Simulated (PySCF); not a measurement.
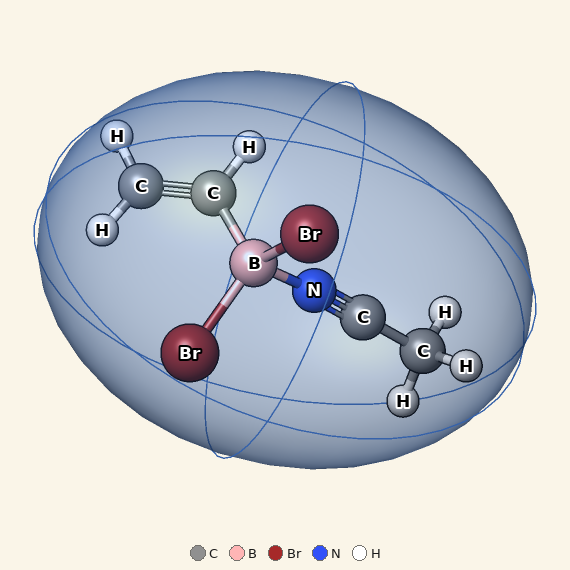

The ellipsoid shows the static dipole polarisability: its half-axes are proportional to the principal values. Computed geometry: GFN2-xTB optimisation. No frequency run is at hand to confirm it as a minimum. Method: ωB97X-D/def2-SVPD (PySCF 2.14.0).

Question. Give the principal values, the mean and the anisotropy.

Answer. Principal values 100.8, 111.6, 136.8 bohr³; mean 116.4 bohr³ (17.25 Å³); anisotropy 32.0 bohr³, so the longest axis is 1.36 times the shortest.

The geometry is semi-empirical. Around B, Br such bond lengths and angles can be off by a tenth of an ångström or more and by several degrees, and values that hang on the shape move with them.

The TDDFT wB97X-D/def2-SVPD run behind this (14 atoms in its input) took 2.2 min (wall time) on one thread of Arm Neoverse N1, with a peak memory of 1.1 GiB. The host was shared with other jobs.
